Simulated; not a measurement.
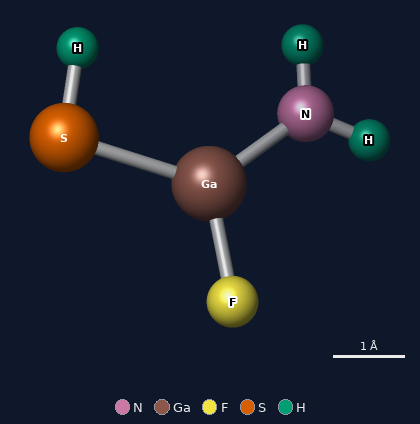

The starting structure (ball-and-stick view, seen at a tilt). Sticks mark near contacts.

**Run report: GaNH3SF, nudged elastic band**

The run: nudged elastic band of GaNH3SF. Method and program: RHF/def2-TZVP.

It belongs to a series of runs on one base structure; here: band between the two ends.

Input file:
```yaml
crystal:
  periodic: [false, false, false]
  atoms:
    - { symbol: "N", position_ang: [0.649406, 1.11133, -0.072602] }
    - { symbol: Ga, position_ang: [0.268361, -0.629548, 0.182894] }
    - { symbol: F, position_ang: [1.577574, -1.63741, 0.711664] }
    - { symbol: S, position_ang: [-1.663725, -1.644508, -0.094017] }
    - { symbol: H, position_ang: [0.000952, 1.800616, -0.372035] }
    - { symbol: H, position_ang: [1.555932, 1.489344, 0.077029] }
    - { symbol: H, position_ang: [-2.327201, -0.557924, -0.478632] }
basis:
  gaussian: { orbitals: def2-TZVP }
hamiltonian:
  xc: hf
neb:
  order_check: false
  images: 7
  f_tol: 0.05
  max_iterations: 60
  initial_path: idpp
  final_atoms:
    - { symbol: "N", position_ang: [0.6499842, 1.11162382, -0.07257626] }
    - { symbol: Ga, position_ang: [0.26802422, -0.62939306, 0.18056908] }
    - { symbol: F, position_ang: [1.57587514, -1.63512847, 0.71579766] }
    - { symbol: S, position_ang: [-1.66312305, -1.64573805, -0.09698016] }
    - { symbol: H, position_ang: [1.55552815, 1.49000218, 0.08363712] }
    - { symbol: H, position_ang: [0.00343716, 1.79943205, -0.37822657] }
    - { symbol: H, position_ang: [-2.32842681, -0.55889847, -0.47791987] }
```

Hardware: 2 threads of AMD EPYC (Zen 3), 16 GiB of memory available, shared host.

Command:
```bash
dft run input.yaml --threads 2 --pin off --max-ram 3072MiB --backend cpu --events-out ev --progress --plain --runs-dir out
```

What the program printed:
```
Engine: dft, x86_64-unknown-linux-gnu
Functional definition: HF
  exchange = exact_x
  correlation = 0
1315 factors; their error is unknown
mean field evaluation 1: about -67387.0186 eV, gradient 4.6e1 eV
mean field evaluation 2: about -67389.5930 eV, gradient 3.1e1 eV
mean field evaluation 4: about -67391.0195 eV, gradient 1.5e0 eV
mean field evaluation 8: about -67391.0262 eV, gradient 3.2e-2 eV
mean field evaluation 16: about -67387.9869 eV, gradient 4.6e1 eV
mean field -67391.98467054 eV, -2476.6097567143 hartree, gradient 1.1e-5 eV, S^2 0.000000; 0 other end points of the search recorded, 0 dependent functions left out
the calculation of the forces begins
reference -67391.98467054 eV, -2476.6097567143 hartree; 33, 33 occupied and 132, 132 virtual orbitals, 1315 factors
1315 factors; their error is unknown
mean field evaluation 32: about -67387.9868 eV, gradient 4.6e1 eV
mean field -67391.98465334 eV, -2476.6097560826 hartree, gradient 1.1e-5 eV, S^2 0.000000; 0 other end points of the search recorded, 0 dependent functions left out
[... from here on the field's lines of each further geometry are left out, up to the last ...]
NEB iter   1: max|band force component| = 8.607e-1 eV/Å  barrier→ = 0.3842 eV  barrier← = 0.3842 eV  Δτ_max = 0.1641 Å  (318 SCF iters)
NEB iter   2: max|band force component| = 4.749e-1 eV/Å  barrier→ = 0.3527 eV  barrier← = 0.3527 eV  CI = image 4  Δτ_max = 0.1415 Å  (250 SCF iters)
NEB iter   3: max|band force component| = 4.664e-1 eV/Å  barrier→ = 0.3231 eV  barrier← = 0.3231 eV  CI = image 4  Δτ_max = 0.0620 Å  (240 SCF iters)
NEB iter   4: max|band force component| = 2.953e-1 eV/Å  barrier→ = 0.3095 eV  barrier← = 0.3094 eV  CI = image 4  Δτ_max = 0.0758 Å  (224 SCF iters)
NEB iter   5: max|band force component| = 2.017e-1 eV/Å  barrier→ = 0.2938 eV  barrier← = 0.2938 eV  CI = image 4  Δτ_max = 0.2000 Å  (222 SCF iters)
NEB iter   6: max|band force component| = 6.764e-1 eV/Å  barrier→ = 0.2820 eV  barrier← = 0.2820 eV  CI = image 3  Δτ_max = 0.0966 Å  (235 SCF iters)
NEB iter   7: max|band force component| = 2.698e-1 eV/Å  barrier→ = 0.2765 eV  barrier← = 0.2765 eV  CI = image 4  Δτ_max = 0.0731 Å  (240 SCF iters)
NEB iter   8: max|band force component| = 1.822e-1 eV/Å  barrier→ = 0.2754 eV  barrier← = 0.2754 eV  CI = image 4  Δτ_max = 0.1411 Å  (228 SCF iters)
NEB iter   9: max|band force component| = 6.547e-1 eV/Å  barrier→ = 0.3310 eV  barrier← = 0.3309 eV  CI = image 5  Δτ_max = 0.0721 Å  (237 SCF iters)
NEB iter  10: max|band force component| = 4.987e-1 eV/Å  barrier→ = 0.2745 eV  barrier← = 0.2745 eV  CI = image 4  Δτ_max = 0.1257 Å  (226 SCF iters)
NEB iter  11: max|band force component| = 1.887e-1 eV/Å  barrier→ = 0.2742 eV  barrier← = 0.2742 eV  CI = image 4  Δτ_max = 0.0708 Å  (231 SCF iters)
NEB iter  12: max|band force component| = 8.313e-2 eV/Å  barrier→ = 0.2742 eV  barrier← = 0.2742 eV  CI = image 4  Δτ_max = 0.0274 Å  (225 SCF iters)
the calculation of the forces begins
reference -67391.94960184 eV, -2476.6084679636 hartree; 33, 33 occupied and 132, 132 virtual orbitals, 1315 factors
1315 factors; their error is unknown
mean field evaluation 800: about -67391.7105 eV, gradient 2.6e-3 eV
mean field -67391.71048079 eV, -2476.5996804270 hartree, gradient 1.2e-5 eV, S^2 0.000000; 1 other end points of the search recorded, 0 dependent functions left out
the calculation of the forces begins
reference -67391.71048079 eV, -2476.5996804270 hartree; 33, 33 occupied and 132, 132 virtual orbitals, 1315 factors
NEB iter  13: max|band force component| = 3.913e-2 eV/Å  barrier→ = 0.2742 eV  barrier← = 0.2742 eV  CI = image 4  Δτ_max = 0.0000 Å  (637 SCF iters)
```

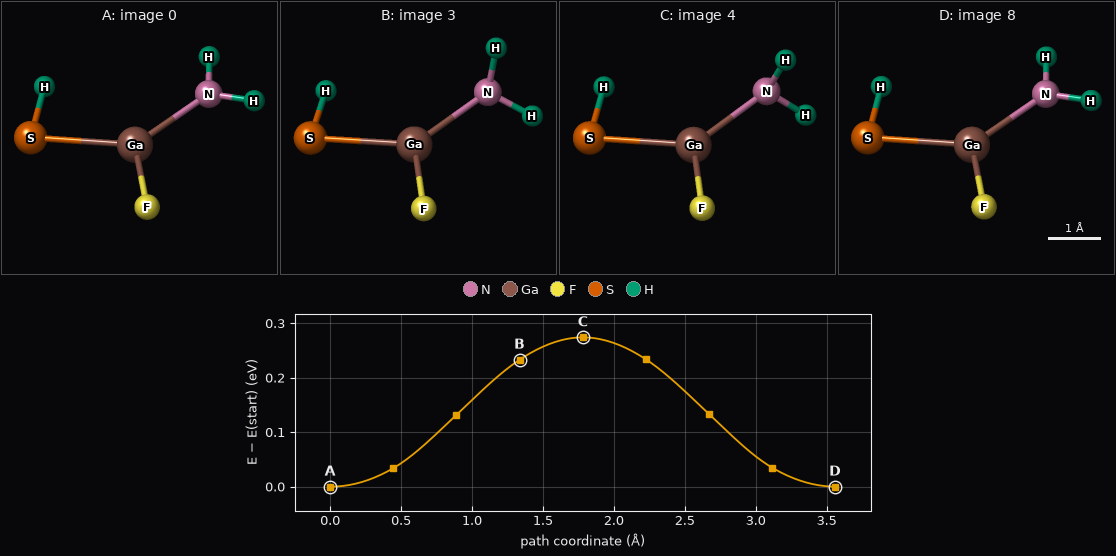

Images of the last band (counted from 0; ball-and-stick, seen at a tilt) above the energy along the path; the line is a cubic interpolation that uses the forces. The highest image is number 4, 0.274 eV above the start and 0.274 eV above the end (the climbing image); start and end have the same energy. The path is 3.56 Å long. The band converged in 13 iterations.

```
Total energy: -67391.71048079 eV, -2476.5996804270 hartree
Atom 0 at     0.399852     1.228283     0.146690 Å, force     0.000483    -0.002290    -0.012617 eV/Å
Atom 1 at     0.174033    -0.591516     0.220887 Å, force     0.000192     0.003844     0.000961 eV/Å
Atom 2 at     1.184074    -1.582113     1.231062 Å, force     0.002191    -0.006487     0.002658 eV/Å
Atom 3 at    -1.326348    -1.738772    -0.896548 Å, force    -0.000948    -0.001322     0.000033 eV/Å
Atom 4 at     0.218240     1.737519     0.986032 Å, force     0.003126     0.002899     0.002521 eV/Å
Atom 5 at     1.263776     1.556704    -0.231475 Å, force    -0.005005     0.002596     0.006778 eV/Å
Atom 6 at    -1.852326    -0.678205    -1.502348 Å, force    -0.000038     0.000761    -0.000333 eV/Å
Dipole moment:    -0.034199     0.555274    -0.110171 e Å
this run last wrote the band of iteration 13 to [file]
```

The last band as extended XYZ (Å, eV, eV/Å):
```
7
Properties=species:S:1:pos:R:3:forces:R:3 image=0 energy=-67391.98467
N     0.6494    1.1113   -0.0726   -0.0062   0.0113  -0.0037
Ga    0.2684   -0.6295    0.1829   -0.0001  -0.0103   0.0020
F     1.5776   -1.6374    0.7117   -0.0064   0.0081  -0.0032
S    -1.6637   -1.6445   -0.0940    0.0032   0.0029   0.0002
H     0.0010    1.8006   -0.3720    0.0052  -0.0113   0.0034
H     1.5559    1.4893    0.0770    0.0059   0.0010   0.0014
H    -2.3272   -0.5579   -0.4786   -0.0016  -0.0015   0.0000
7
Properties=species:S:1:pos:R:3:forces:R:3 image=1 energy=-67391.95070
N     0.6324    1.1278   -0.0149    0.0237   0.0130   0.0193
Ga    0.2408   -0.6183    0.2074   -0.0026  -0.0134  -0.0032
F     1.5160   -1.6341    0.8007    0.0213  -0.0108  -0.0355
S    -1.6482   -1.6524   -0.2408   -0.0050   0.0041   0.0105
H    -0.0310    1.8652    0.0189   -0.0406  -0.0109  -0.1121
H     1.5632    1.4692    0.0531    0.0139   0.0029   0.0928
H    -2.2119   -0.6254   -0.8701   -0.0107   0.0152   0.0281
7
Properties=species:S:1:pos:R:3:forces:R:3 image=2 energy=-67391.85271
N     0.5771    1.1614    0.0042    0.0382  -0.0349  -0.0017
Ga    0.2145   -0.6056    0.2134    0.0080   0.0006   0.0108
F     1.4213   -1.6183    0.9436    0.0400  -0.0182  -0.0684
S    -1.5811   -1.6819   -0.4549   -0.0246   0.0138   0.0351
H     0.0005    1.8664    0.4035   -0.0998   0.0246  -0.1440
H     1.5235    1.4668   -0.0268    0.0509   0.0029   0.1458
H    -2.0945   -0.6568   -1.1287   -0.0127   0.0114   0.0225
7
Properties=species:S:1:pos:R:3:forces:R:3 image=3 energy=-67391.75148
N     0.4906    1.2006    0.0568    0.0241   0.0006  -0.0348
Ga    0.1935   -0.5966    0.2159   -0.0045  -0.0066   0.0067
F     1.3109   -1.6009    1.0890    0.0368  -0.0141  -0.0433
S    -1.4697   -1.7146   -0.6812   -0.0216   0.0058   0.0314
H     0.0899    1.8154    0.7316   -0.0934   0.0188  -0.0650
H     1.4236    1.4974   -0.1301    0.0669  -0.0108   0.0945
H    -1.9774   -0.6694   -1.3277   -0.0083   0.0063   0.0106
7
Properties=species:S:1:pos:R:3:forces:R:3 image=4 energy=-67391.71048
N     0.3999    1.2283    0.1467    0.0005  -0.0023  -0.0126
Ga    0.1740   -0.5915    0.2209    0.0002   0.0038   0.0010
F     1.1841   -1.5821    1.2311    0.0022  -0.0065   0.0027
S    -1.3263   -1.7388   -0.8965   -0.0009  -0.0013   0.0000
H     0.2182    1.7375    0.9860    0.0031   0.0029   0.0025
H     1.2638    1.5567   -0.2315   -0.0050   0.0026   0.0068
H    -1.8523   -0.6782   -1.5023    0.0000   0.0008  -0.0003
7
Properties=species:S:1:pos:R:3:forces:R:3 image=5 energy=-67391.75074
N     0.3250    1.2255    0.2681   -0.0045  -0.0382  -0.0133
Ga    0.1629   -0.5979    0.2364   -0.0125   0.0198   0.0144
F     1.0420   -1.5809    1.3678   -0.0386  -0.0063   0.0388
S    -1.1458   -1.7466   -1.1013    0.0346  -0.0043  -0.0191
H     0.3469    1.6705    1.1596    0.0927  -0.0213   0.0726
H     1.0266    1.6384   -0.3082   -0.0797   0.0459  -0.0809
H    -1.6963   -0.6771   -1.6681    0.0080   0.0044  -0.0125
7
Properties=species:S:1:pos:R:3:forces:R:3 image=6 energy=-67391.85114
N     0.2870    1.1966    0.3852    0.0104   0.0141   0.0371
Ga    0.1585   -0.6089    0.2544   -0.0079  -0.0300   0.0037
F     0.8839   -1.5864    1.4918   -0.0571  -0.0138   0.0579
S    -0.9293   -1.7454   -1.2804    0.0386  -0.0013  -0.0238
H     0.4443    1.6185    1.2724    0.1443  -0.0327   0.0424
H     0.7144    1.7378   -0.3311   -0.1486   0.0559  -0.0976
H    -1.4974   -0.6803   -1.8379    0.0202   0.0078  -0.0197
7
Properties=species:S:1:pos:R:3:forces:R:3 image=7 energy=-67391.94960
N     0.2614    1.1662    0.4743    0.0226  -0.0147   0.0143
Ga    0.1498   -0.6231    0.2731   -0.0047   0.0041   0.0040
F     0.7318   -1.5959    1.5863   -0.0367  -0.0040   0.0232
S    -0.7011   -1.7372   -1.4217    0.0113  -0.0025  -0.0071
H     0.5031    1.5827    1.3436    0.0952  -0.0069  -0.0002
H     0.3378    1.8117   -0.2758   -0.1158   0.0176  -0.0194
H    -1.2215   -0.6726   -2.0255    0.0282   0.0065  -0.0148
7
Properties=species:S:1:pos:R:3:forces:R:3 image=8 energy=-67391.98465
N     0.6495    1.1121   -0.0684    0.0112  -0.0018   0.0011
Ga    0.2677   -0.6296    0.1804   -0.0035  -0.0037   0.0116
F     1.5743   -1.6355    0.7184    0.0013  -0.0003  -0.0034
S    -1.6618   -1.6466   -0.1056    0.0019   0.0050  -0.0036
H     1.5543    1.4908    0.0916   -0.0076  -0.0020  -0.0038
H     0.0036    1.8001   -0.3751   -0.0026   0.0061  -0.0012
H    -2.3264   -0.5595   -0.4870   -0.0007  -0.0034  -0.0007
```

Summary:

| quantity | value |
| --- | --- |
| outcome | converged |
| highest image above the start | 0.274 eV |
| highest image above the end | 0.274 eV |
| wall time | 3.4 min (CPU time 6.5 min) |
| peak memory | 0.46 GiB |

Notes:

Whether the highest image is a saddle point, and of what order, was not checked.
